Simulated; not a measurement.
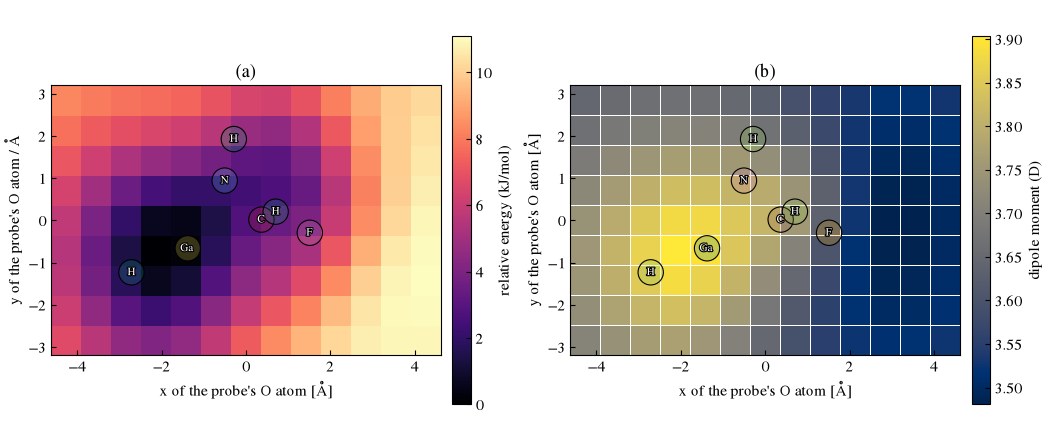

CH₃FGaN (SMILES F[CH]1[NH][GaH]1) with the probe H2O. 
- The probe is moved over a plane parallel to the molecule's main plane, 3.81 Å above it.
- The first coordinate is: x of the probe's O atom; the second: y of the probe's O atom.
- Nothing is relaxed (molecule and probe rigid, the probe upright with O nearest the plane).
- The scan uses a 13 × 9 grid.
- All energies are given in kJ/mol relative to the lowest grid point.
- Level of theory: RKS PBE0-D4/def2-SVPD.

Panel (a) is the energy; panel (b) is the computed dipole moment, in D.

In the figure: one coloured cell a grid point, labelled circles for the molecule's atoms, projected on the plane.

> How does the dipole moment vary over the map, and what is it at the lowest grid point?

Leaving out the highest fifth of the energies, it runs from 3.48 D at x of the probe's O atom = 2.84 Å, y of the probe's O atom = 0.00 Å to 3.90 D at x of the probe's O atom = −2.13 Å, y of the probe's O atom = −0.71 Å. At the lowest grid point, x of the probe's O atom = −2.13 Å, y of the probe's O atom = −0.71 Å, it is 3.90 D.

Cost: a run of the calculation behind this (10 atoms in its input) took 26 min of wall time on one thread of AMD EPYC 9R45 (Zen 5). The command was `dft run input.yaml --threads 1 --pin off --max-ram 2560MiB --backend cpu --events-out ev --progress --plain --runs-dir out`. The host was shared, so the time is rough. The program was a development build.
